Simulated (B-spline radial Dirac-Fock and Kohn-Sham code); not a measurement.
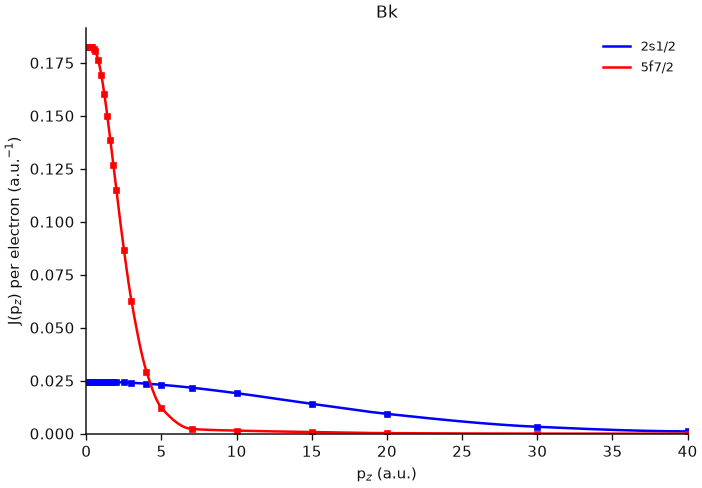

Fig. 1. Compton profiles of the subshells 2s1/2 and 5f7/2, per electron. Species: neutral Bk ([Rn] 5f10 7s1), which is not the ground configuration. Level of theory: the impulse approximation on Dirac–Fock orbitals (average of configuration); calculated with a B-spline radial atomic code. Open shells are averaged over j.

2s1/2: J(0) = 0.0246, half width 17 a.u., ⟨p⟩ = 43.9 a.u.; 5f7/2: J(0) = 0.183, half width 2.4 a.u., ⟨p⟩ = 3.98 a.u. Of these the tallest at pz = 0 is 5f7/2.
